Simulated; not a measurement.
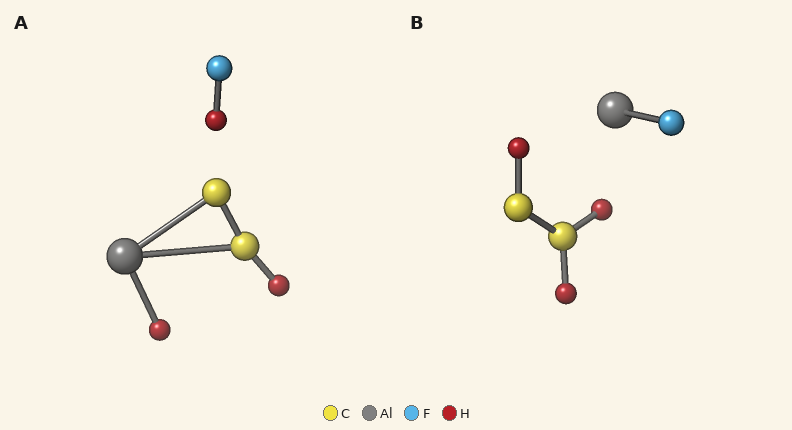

2 stationary structures of one formula. State: charge −1, singlet. Geometries: PBE-D4/def2-SVPD. Electronic energies: PBE-D4/def2-SVPD, without zero-point energy. No frequency run is at hand to confirm each as a minimum. Each is one conformer, not always the lowest.

Which is lowest in energy, and by how much?

Answer. B is lowest (C1); A lies 33.7 kcal/mol above it (Cs).

Timing: of two timed runs behind this (inputs of 7 atoms), the shorter needed 25 s of wall time and the longer 53 s, on 2 threads of Arm Neoverse V2. The hosts were shared, so the times are rough. The program was a development build.
